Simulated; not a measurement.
# CCH3 on Mg(0001), hcp start, 2x2 cell: photoemission fingerprints

What would XPS and UPS show for CCH3 on Mg(0001), hcp start, 2x2 cell?

Program: an electronic-structure code. Level of theory: DFT, PBE, plane-wave PAW, default files, scalar-relativistic. Results are calculated unless marked as measured.

### Step 1. The starting structure

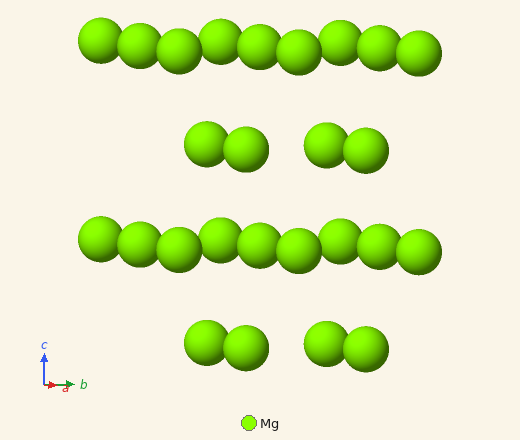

The cell as given, from the side, with the c axis up (magnesium green). 2×2×1 cells are drawn. Some periodic images of atoms are drawn too.

The cell holds 4 atoms: 4 Mg. Its edges and angles: a = 3.190 Å, b = 3.190 Å, c = 22.785 Å, α = 90.0°, β = 90.0°, γ = 60.0°. It derives from Mg. Vacuum lies along c.

Coordinates:

```cif
data_structure
_symmetry_space_group_name_H-M 'P 1'
_symmetry_Int_Tables_number 1
_cell_length_a 3.1900
_cell_length_b 3.1900
_cell_length_c 22.7850
_cell_angle_alpha 90.000
_cell_angle_beta 90.000
_cell_angle_gamma 60.000
_cell_volume 200.80
loop_
_atom_site_label
_atom_site_type_symbol
_atom_site_fract_x
_atom_site_fract_y
_atom_site_fract_z
_atom_site_occupancy
Mg1 Mg 0.00000 0.00000 0.67084 1
Mg2 Mg 0.66667 0.66667 0.55695 1
Mg3 Mg 0.00000 0.00000 0.44305 1
Mg4 Mg 0.66667 0.66667 0.32916 1
```

### Step 2. The clean face

The clean face is the reference for what the added atoms change.

Input file input.yaml:

```yaml
crystal:
  lattice:
    - [3.19, 0.0, 0.0]
    - [1.595, 2.7626210381, 0.0]
    - [0.0, 0.0, 22.785]
  atoms:
    - { symbol: Mg, position: [0.0, 0.0, 0.670836076] }
    - { symbol: Mg, position: [0.666666667, 0.666666667, 0.556945359] }
    - { symbol: Mg, position: [0.0, 0.0, 0.443054641] }
    - { symbol: Mg, position: [0.666666667, 0.666666667, 0.329163924] }
kpoints:
  mp_grid: { grid: [18, 18, 1] }
scf:
  occupations: { method: fermi_dirac, width: 0.05 }
  n_extra_bands: 12
hamiltonian:
  xc: pbe
  pseudopotentials: { kind: paw }
output:
  forces: true
  write_potential: true
  volumetric_format: []
  dos:
    projected: true
    de: 0.05
    e_range: [-30, 12]
    method: { smearing: { sigma: 0.1, scheme: gaussian } }
efield:
  axis: 3
  dipole_correction: true
relax:
  f_tol: 0.03
  max_steps: 50
  constraints: [{ sites: [2, 3] }]
```

On the command line:

```
$ dft run input.yaml --threads 8 --pin off --max-ram 20480MiB --backend cpu --events-out ev --progress --plain --runs-dir out
```

Numbers of over 12 decimals in the logs are rounded to 6 here.

The log of the run:

```text
scf.n_extra_bands = 12 over 20 filled bands (N_el = 40.0): the run solves 32 bands
Engine: dft, aarch64-unknown-linux-gnu
Pseudopotentials: kind: paw
Pseudopotential: Mg, paw, valence charge 10, recommended cutoff 420 eV (normal), Mg.paw
Functional definition: PBE
  parameter kappa = 0.804
  parameter beta = 0.066725
  exchange = pbe_x(kappa = kappa, mu = beta*pi^2/3)
  correlation = pbe_c(beta = beta)
Crystal: 4 atoms, lattice volume = 200.799 Å³
Basis set: ecut = 420 eV, 3977 PW (Γ), exchange–correlation on 48×48×320 points (8 copies of the dense FFT grid, shifted against one another)
Bands: 32, of which v1, the nominal top of the filled ones, is band 20 counted from 1 (19 counted from 0)
Symmetry: 6 space group operations
k-points: 37 of 324 (time reversal used)
Non-local potential: Mg, projectors of the file, l = 0: 3, l = 1: 2, l = 2: 1
PAW form: soft (Blöchl's): semilocal exchange-correlation on the pseudo side does not see the compensation charge
PAW one-centre angular grid: Mg, 110 points (default); XC on 64 Gauss nodes
Initial density: superposition of atomic densities (neutral atoms: chi_scale 0, normalization atom), corrected by the library's trained network
Initial wavefunctions: pseudopotential atomic-orbital guess
Functional: x = pbe(κ = 0.804, μ = 0.219515), c = pbe(β = 0.066725)
SCF iter   1: F=—  HF=-7694.609255 eV  |F-HF|=—  |Δ(HF+E_count)|=         —  Δρ=7.13e-4  dr2=4.73e-3  ethr=1.77e-3  p=0.000 e·Å  D=2.50e-14 V/Å  ΔV_dip=-0.00 eV  dr2_dipole=4.46e-8  V_vac-E_F(+/−)=3.83/3.83 eV  ⟨swp⟩=6.4  Hψ=6165  notcnv=0  defer=62
efield: sawtooth ramp at fractional position 0.9500 (placed from the atoms, in the widest stretch of the axis that holds none; the zero of the levels goes with the place), width 0.1000; the density the first Hamiltonian is built on has a dipole p = 0.000 e·Å; the dipole correction subtracts the counter field D = 2.50e-14 V/Å, which shifts the + side's vacuum level by -0.00 eV against the − side's; the planar-averaged density in the ramp window peaks in size at 5.0e-5 e/Å³
preconditioner: auto → LDOS  [metal: Δε(μ)=0.086 eV  Ē_g=7.186 eV  σ=0.050 eV  W_gap=0.35  n_scr=14 (ndim 8)  ℏωp=7.4 eV  f_vac=0.481  D(μ)=1.95/eV (n_scr^D=8)  β→1.0]
SCF iter   2: F=—  HF=-7694.609484 eV  |F-HF|=—  |Δ(HF+E_count)|=   2.28e-4  Δρ=2.75e-4  dr2=3.71e-4  ethr=1.18e-5  p=-0.000 e·Å  D=-3.93e-6 V/Å  ΔV_dip=0.00 eV  dr2_dipole=2.84e-8  V_vac-E_F(+/−)=3.79/3.79 eV  ⟨swp⟩=2.0  Hψ=1850  notcnv=0  defer=164
SCF iter   3: F=—  HF=-7694.609467 eV  |F-HF|=—  |Δ(HF+E_count)|=   1.61e-5  Δρ=1.05e-4  dr2=5.28e-5  ethr=9.26e-7  p=0.000 e·Å  D=2.16e-7 V/Å  ΔV_dip=-0.00 eV  dr2_dipole=3.48e-9  V_vac-E_F(+/−)=3.77/3.77 eV  ⟨swp⟩=3.0  Hψ=1891  notcnv=0  defer=164
iter 4 did not close the SCF: its close was put off for the readings that it lacked (scf_convergence_deferred on its scf_iter line)
SCF iter   4: F=-7694.609465 eV  HF=-7694.609464 eV  |F-HF|=4.17e-7  |Δ(HF+E_count)|=   3.18e-6  Δρ=1.62e-5  dr2=1.03e-6  ethr=1.32e-7  p=0.000 e·Å  D=8.22e-7 V/Å  ΔV_dip=-0.00 eV  dr2_dipole=2.45e-10  V_vac-E_F(+/−)=3.76/3.76 eV  ⟨swp⟩=3.0  Hψ=1864  notcnv=0  defer=164
iter 5 did not close the SCF: its close was put off for the readings that it lacked (scf_convergence_deferred on its scf_iter line)
SCF iter   5: F=-7694.609465 eV  HF=-7694.609465 eV  |F-HF|=2.46e-8  |Δ(HF+E_count)|=   7.02e-7  Δρ=4.33e-6  dr2=6.75e-8  ethr=2.57e-9  p=0.000 e·Å  D=1.82e-7 V/Å  ΔV_dip=-0.00 eV  dr2_dipole=3.57e-12  V_vac-E_F(+/−)=3.76/3.76 eV  ⟨swp⟩=2.1  Hψ=1616  notcnv=0  defer=164
SCF iter   6: F=-7694.609465 eV  HF=-7694.609465 eV  |F-HF|=2.17e-9  |Δ(HF+E_count)|=  9.82e-11  Δρ=1.92e-6  dr2=4.50e-9  ethr=1.69e-10  p=-0.000 e·Å  D=-1.12e-8 V/Å  ΔV_dip=0.00 eV  dr2_dipole=1.85e-12  V_vac-E_F(+/−)=3.76/3.76 eV  ⟨swp⟩=11.4  Hψ=7279  notcnv=0
SCF 1 converged in 6 iterations: F = -7694.609465 eV  dr2 = 4.50e-9
  greatest PAW one-centre occupation: 1.000 electrons in one spin orbital (limit 2), on the Mg atom at site 1 (counted from 0), in its partial waves of l = 0
relax step   1: F+E_penalty+E_count = -7694.60946500 eV  Δ(F+E_penalty+E_count) = +0.000e0 eV  max|allowed force component| = 4.974e-2 eV/Å  Δτ_max = 0.0000 Å  (6 SCF iters, dr2 threshold 2.25e-5 eV, accepted)
Initial density: handed on by an earlier stage of this run
Initial wavefunctions: those handed on with the density
iter 1 solved again at ethr=6.86e-6 eV; its pass at ethr=3.10e-3 eV (dr2=2.74e-3 eV) is discarded
SCF iter   1: F=—  HF=-7694.610398 eV  |F-HF|=—  |Δ(HF+E_count)|=         —  Δρ=2.56e-4  dr2=9.58e-4  ethr=6.86e-6  p=0.000 e·Å  D=2.34e-7 V/Å  ΔV_dip=-0.00 eV  dr2_dipole=1.75e-5  V_vac-E_F(+/−)=3.76/3.76 eV  ⟨swp⟩=2.4  Hψ=3967  notcnv=0  defer=173
efield: sawtooth ramp at fractional position 0.9500 (handed on by an earlier solve), width 0.1000; the density the first Hamiltonian is built on has a dipole p = 0.000 e·Å; the dipole correction subtracts the counter field D = 2.34e-7 V/Å, which shifts the + side's vacuum level by -0.00 eV against the − side's; the planar-averaged density in the ramp window peaks in size at 6.9e-6 e/Å³
preconditioner: auto → LDOS  [metal: Δε(μ)=0.022 eV  Ē_g=7.142 eV  σ=0.050 eV  W_gap=0.11  n_scr=14 (ndim 8)  ℏωp=7.4 eV  f_vac=0.478  D(μ)=2.05/eV (n_scr^D=8)  β→1.0]
SCF iter   2: F=—  HF=-7694.610327 eV  |F-HF|=—  |Δ(HF+E_count)|=   7.11e-5  Δρ=9.33e-5  dr2=1.14e-4  ethr=2.39e-6  p=-0.000 e·Å  D=-1.40e-4 V/Å  ΔV_dip=0.00 eV  dr2_dipole=2.04e-5  V_vac-E_F(+/−)=3.76/3.76 eV  ⟨swp⟩=1.8  Hψ=1146  notcnv=0  defer=173
SCF iter   3: F=—  HF=-7694.610326 eV  |F-HF|=—  |Δ(HF+E_count)|=   1.20e-6  Δρ=2.59e-5  dr2=5.72e-6  ethr=2.86e-7  p=0.000 e·Å  D=5.43e-5 V/Å  ΔV_dip=-0.00 eV  dr2_dipole=2.21e-8  V_vac-E_F(+/−)=3.76/3.76 eV  ⟨swp⟩=2.0  Hψ=1203  notcnv=0  defer=173
SCF iter   4: F=—  HF=-7694.610326 eV  |F-HF|=—  |Δ(HF+E_count)|=   4.01e-7  Δρ=5.63e-6  dr2=2.48e-7  ethr=1.43e-8  p=0.000 e·Å  D=1.01e-4 V/Å  ΔV_dip=-0.00 eV  dr2_dipole=2.37e-9  V_vac-E_F(+/−)=3.76/3.76 eV  ⟨swp⟩=2.0  Hψ=1154  notcnv=0  defer=173
SCF iter   5: F=-7694.610326 eV  HF=-7694.610326 eV  |F-HF|=3.82e-9  |Δ(HF+E_count)|=   4.16e-8  Δρ=1.44e-6  dr2=7.47e-9  ethr=2.50e-10  p=0.000 e·Å  D=1.30e-4 V/Å  ΔV_dip=-0.00 eV  dr2_dipole=9.57e-10  V_vac-E_F(+/−)=3.76/3.76 eV  ⟨swp⟩=13.9  Hψ=7284  notcnv=0
SCF 2 converged in 5 iterations: F = -7694.610326 eV  dr2 = 7.47e-9
  greatest PAW one-centre occupation: 1.000 electrons in one spin orbital (limit 2), on the Mg atom at site 2 (counted from 0), in its partial waves of l = 0
relax step   2: F+E_penalty+E_count = -7694.61032568 eV  Δ(F+E_penalty+E_count) = -8.607e-4 eV  max|allowed force component| = 1.373e-2 eV/Å  Δτ_max = 0.0300 Å  (5 SCF iters, accepted)
NSCF: frozen V_eff on 37 k-points
the band table was solved once a step of the walk had ended and its energy, with any forces and stress, was formed, with the checks that follow a solve (6766 applications of the Hamiltonian). They found nothing against the state; the energy, forces and stress were not computed again (output.eigenvalues in the input reference)
WARN: The output density's exchange-correlation potential varies sharply where the density is thin. Do not read a vacuum level from v_tot or v_xc, or from such a field of the output density. On a cell that repeats whose density bears no net charge and no dipole along the vacuum's axis use v_es (v_loc + v_h of the components); under efield.dipole_correction with no amplitude use v_es + v_field, which holds any externa [...]
SCF converged after 5 iterations
Free energy (F): -7694.610326 eV
Harris-Foulkes:  -7694.610326 eV  (|F-HF|=3.82e-9)
Internal energy: -7694.593863 eV  (E = F + TS)
E sigma→0 (E₀):  -7694.602094 eV
Entropy (-TS):   -0.016463 eV (-4.116 meV/atom)
Fermi energy:    0.592899 eV
Dipole field:    D = 0.000172 V/Å  (p = 0.000190 e·Å, saw-weighted, corrected)
Work function:   Φ+ = 3.7569 eV   Φ− = 3.7608 eV
Levels:          The Fermi level and band energies are counted from a zero that moves with the ramp; work functions are not
--- Per-component energies (eV) ---
  E_band       = -1631.482532
  E_kinetic    = 297.877345
  E_local      = -25631.497571  (includes V_loc(G=0)·N_el)
  E_nonlocal   = 383.031332
  E_hartree    = 11788.987731
  E_xc         = -112.358809
  E_vxc        = -144.879235  (∫ρ·V_xc dr)
  E_paw        = -1170.506755  (= ΣΔE_a)
  E_vpaw       = -113.982695  (= ΣTr[D̂ρ^β])
  E_aug_tail   = -0.000014  (compensation charges beyond the density's cutoff)
  E_efield     = 0.000000  (sawtooth field / dipole correction)
  E_vefield    = -0.000057  (∫n·V_field dr)
  E_ewald      = 6749.872877
  E_smearing   = -0.016463  (= −TS)
  E_closure    = -0.000000  (closes the sum)
  Σ components = -7694.610326   (vs F -7694.610326, Δ=0.00e0)
--- Forces (eV/Å), atoms counted from 1 ---
  atom   1  Mg     0.00000000    -0.00000000     0.01373073
  atom   2  Mg    -0.00000000     0.00000000    -0.01101555
  atom   3  Mg     0.00000000    -0.00000000     0.04485270
  atom   4  Mg    -0.00000000     0.00000000    -0.04757125
  max |Σ_I F_I| component: 3.38e-6 eV/Å
--- Band table (eV; the first three rows and the last of 37) ---
  k-point 0: bands = [... 16 lower, -6.0067, -5.2160, -3.9274, -2.1723, -0.4125, 1.7848, 3.3578, 4.3668, ... 8 higher]
  k-point 1: bands = [... 16 lower, -5.9456, -5.1553, -3.8673, -2.1125, -0.3558, 1.8422, 3.4164, 4.4257, ... 8 higher]
  k-point 2: bands = [... 16 lower, -5.7626, -4.9735, -3.6872, -1.9334, -0.1855, 2.0136, 3.5914, 4.6018, ... 8 higher]
  k-point 36: bands = [... 16 lower, 0.2973, 0.3234, 0.3321, 1.0002, 1.0056, 1.0143, 2.1722, 2.8225, ... 8 higher]
--- Relaxed structure (2 steps of the walk, 2 accepted, 0 SCFs on fresh bases) ---
  F+E_penalty+E_count = -7694.61032568 eV   max|allowed force component| = 1.373e-2 eV/Å
  atoms:
    - { symbol: Mg, position: [0, 0.0, 0.672154] }
    - { symbol: Mg, position: [0.666667, 0.666667, 0.557087] }
    - { symbol: Mg, position: [0.0, 0.0, 0.443054641] }
    - { symbol: Mg, position: [0.666667, 0.666667, 0.329163924] }
```

The job ended after 3.8 s (8 threads of Arm Neoverse V2, shared host; peak memory 0.76 GiB).

Relaxation path:

| step | energy less that of the first step (eV) | largest force component (eV/Å) |
| --- | --- | --- |
| 1 | 0.0000 | 0.0497 |
| 2 | -0.0009 | 0.0137 |

The run keeps the 6 symmetry operations that it works with, so distortions that break them were not tested.

The atoms that moved most (Å):

```
atom     dx     dy     dz  length
 Mg1  0.000  0.000  0.030   0.030
```

Final coordinates:

```xyz
4
Lattice="3.1900 0.0000 0.0000 1.5950 2.7626 0.0000 0.0000 0.0000 22.7850" Properties=species:S:1:pos:R:3
Mg    0.0000    0.0000   15.3150
Mg    3.1900    1.8417   12.6932
Mg    0.0000    0.0000   10.0950
Mg    3.1900    1.8417    7.5000
```

This step gave:

- free energy: -7694.6103 eV
- energy at zero smearing: -7694.6021 eV
- smearing term TS: 0.01646 eV
- Fermi energy: 0.5929 eV
- symmetry operations: 6
- zero of energy: Fermi level
- share of occupied states in no projected shell: 0.2668 of the occupied states in the window
- DOS at the Fermi level: 2.031 states/eV/cell
- work function, upper face: 3.757 eV
- work function, lower face: 3.760 eV

This run's widths, added to any smearing of the DOS itself: Gaussian 0.6 eV, Lorentzian 0.2 eV. Intensity against binding energy, zero at the Fermi level; values in % of the maximum within 13 eV:

```
binding energy (eV)  21.2 eV  100 eV  1486.7 eV  9251.7 eV
                 -1     2.13    2.72       2.06       2.00
                  0     28.7    44.0       27.0       25.3
                  1     76.7    93.3       74.9       73.1
                  2     98.1    99.2       98.0       97.8
                  3     89.3    86.8       89.0       89.1
                  4     83.0    78.8       83.1       83.4
                  5     55.9    48.8       58.9       60.4
                  6     30.7    23.9       34.7       36.4
                  7     4.25    3.25       4.85       5.11
                  8    0.965   0.863       1.02       1.05
```

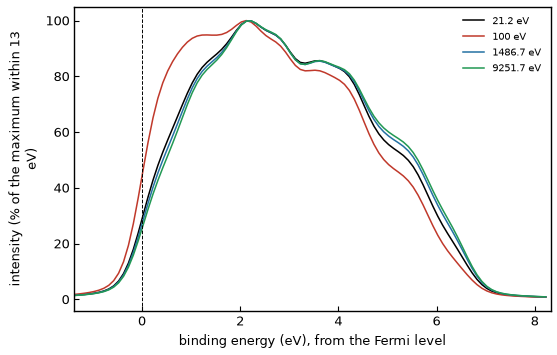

Intensity against binding energy.

The planar mean, electrostatic potential oscillates, so the rows of the table below give means over windows of 1 Å about each position, cut where the curve ends. Its maxima inside the range that stand out by 2 % of the span (Å: eV): 8.8: 0.937, 11.4: 0.989, 14.0: 1.01. Its minima: 7.5: -11.8, 10.1: -11.8, 12.7: -11.8, 15.4: -11.8.

From the Fermi level. Table of planar mean, electrostatic potential by z; means over each step:

```csv
z (Å),"planar mean, electrostatic potential (eV)"
0,3.76
1,3.76
2,3.76
3,3.76
4,3.74
5,3.58
6,2.24
7,-5.64
8,-5.54
9,-0.170
10,-8.98
11,-1.23
12,-3.26
13,-7.61
14,0.309
15,-7.57
16,-3.40
17,2.72
18,3.64
19,3.75
20,3.76
21,3.76
22,3.76
```

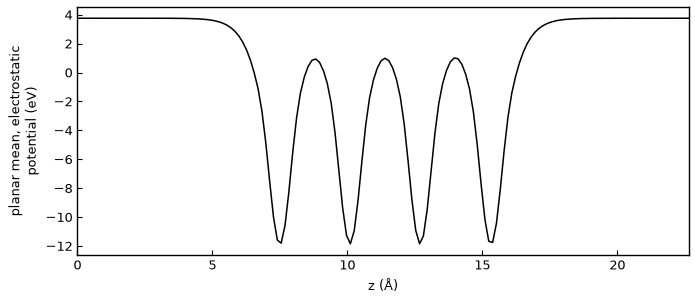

Planar mean, electrostatic potential, plotted against z.

Recipe: projected DOS times atomic cross section and asymmetry factor (linear light, 0° from the polarisation), occupied states only, Fermi edge at 300 K, a Lorentzian width of 0.2 eV growing by 0 eV per eV of binding energy, and a resolution of 0.6 eV. Each atom is damped by exp[−depth/(λ cos θ)], θ = 75° from the normal, λ from the universal curve. Curves are cut 10 eV under the photon energy, above any shell that the free atom's threshold puts out of reach, or at the lower edge of the window: 8.3 eV at 21.2 eV, 8.3 eV at 100 eV, 8.3 eV at 1486.7 eV and 8.3 eV at 9251.7 eV. Matrix elements of the solid and inelastic losses aren't modelled, nor non-dipole terms, which matter above 3 keV.

How the area divides among the shells (%):

```
 shell  21.2 eV  100 eV  1486.7 eV  9251.7 eV
 Mg 3s     96.8    85.3       98.4       99.8
Mg 3p*      3.2    14.7        1.6        0.2
```

Cross sections used, in Mb an electron:

| shell | 21.2 eV | 100 eV | 1486.7 eV | 9251.7 eV |
| --- | --- | --- | --- | --- |
| Mg 3s | 0.12 | 0.029 | 1.8e-4 | 1.4e-6 |
| Mg 3p* | 0.039 | 0.016 | 1.3e-5 | 1.7e-8 |

At the Fermi level the DOS is 2.03 states/eV a cell.

[end of part 1 of 5]

[Logs are printed without paths, hosts, clocks, repeated set-up lines and the standing remarks that a program may print on its own settings, such as how far it seeks lower states.]

[Hosts, paths, dates, database ids (printed as entryN), source tags and the programs' standing remarks are cut or masked in the printed files.]

[Maps of the electrostatic potential energy from the program leave out the sawtooth potential of an applied field or a dipole correction, so their vacuum need not be flat; work functions include it.]
